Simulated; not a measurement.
# MgH₂: zone-centre modes as displacements

MgH₂, trigonal, space group P3̄m1 (No. 164), a = 2.970 Å and c = 4.186 Å. Drawn are two of the zone-centre modes. The arrows give direction and relative size of each atom's displacement. Modes computed with LDA by linear response (a plane-wave cutoff of 1034 eV and 9 × 9 × 6 k-points).

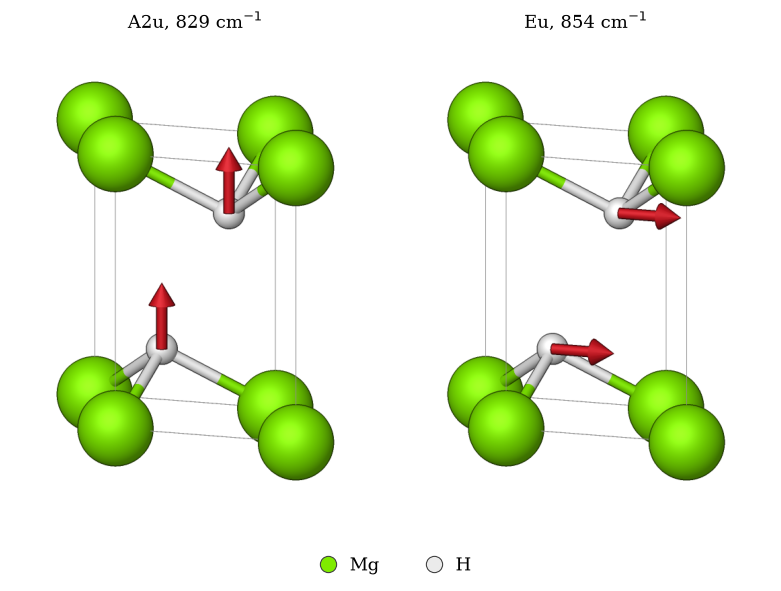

- The A2u mode at 829 cm⁻¹: H has 92 % of the kinetic energy. It absorbs infrared light.
- The Eu mode at 854 cm⁻¹ is twofold, so the motion can also point elsewhere; in it H has 92 % of the kinetic energy. It absorbs infrared light.
- The electric field that a polar vibration sets up near the zone centre splits off a longitudinal mode at a higher frequency, which isn't drawn here.

This is a hypothetical crystal: its structure was drawn up for calculations, not measured.

Measured cost: 12 s on 4 threads of Intel Xeon 6975P-C (Granite Rapids), shared host (DFPT phonons, LDA, MgH2, 3 atoms, k-mesh 9×9×6, cutoff 1034 eV).
